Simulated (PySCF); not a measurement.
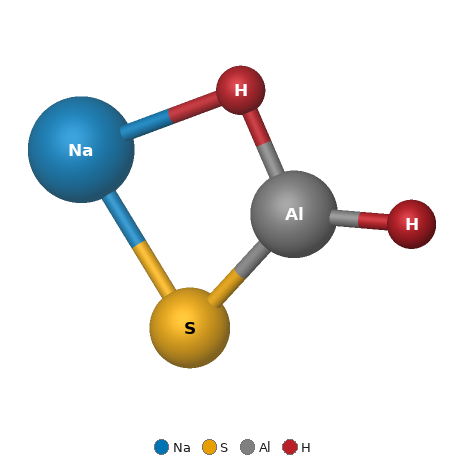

The geometry was computed by an optimisation with PBE0-D4/def2-TZVP. No frequency run is at hand to confirm it as a minimum. Level of theory: RHF-CCSD(T), frozen core/def2-TZVPP, density fitting (PySCF 2.14.0).

Q: Give the T1 diagnostic at this level.

A: 0.011.

Cost: the CCSD(T)/def2-TZVPP run behind this (5 atoms in its input) needed 2.1 min on 2 threads of Arm Neoverse V2. The host was shared, so the time is rough.
